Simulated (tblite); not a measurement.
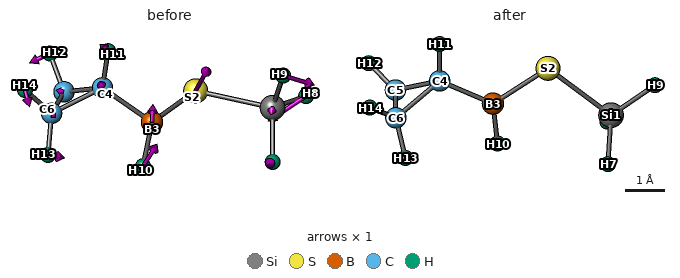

The structure of C₃H₈BSSi (multiplicity 2) before (left) and after (right) a relaxation, at one scale. The purple arrows give the displacements, at their true length.

The picture is a ball-and-stick view, seen at a tilt.

Theory: GFN2-xTB geometry optimisation, gas phase (tblite). 

> What changed between the two?

Over 162 geometry steps the energy falls by 1.046 eV. The atom that moves furthest after the best rigid fit is S2 (1.65 Å). By element the largest moves are S 1.65 Å, H 1.22 Å, B 0.54 Å, C 0.31 Å, Si 0.28 Å. Some distances before and after: S2–B3 1.894 → 1.775 Å, B3–C4 1.613 → 1.549 Å, C4–C5 1.528 → 1.477 Å, C5–C6 1.492 → 1.448 Å. Bond angles that change, for instance: C4–C5–H12 111.1° → 129.1°, B3–C4–C5 110.1° → 122.0°, C6–C5–H12 120.7° → 131.4°. Among other motions, torsion angles change about Si1–S2 by about 105°.

The GFN2-xTB geometry optimisation behind this (14 atoms in its input) took 1.9 s of wall time on one thread of Intel Xeon at 2.7 GHz, with a peak memory of 0.18 GiB. The host was shared with other jobs.
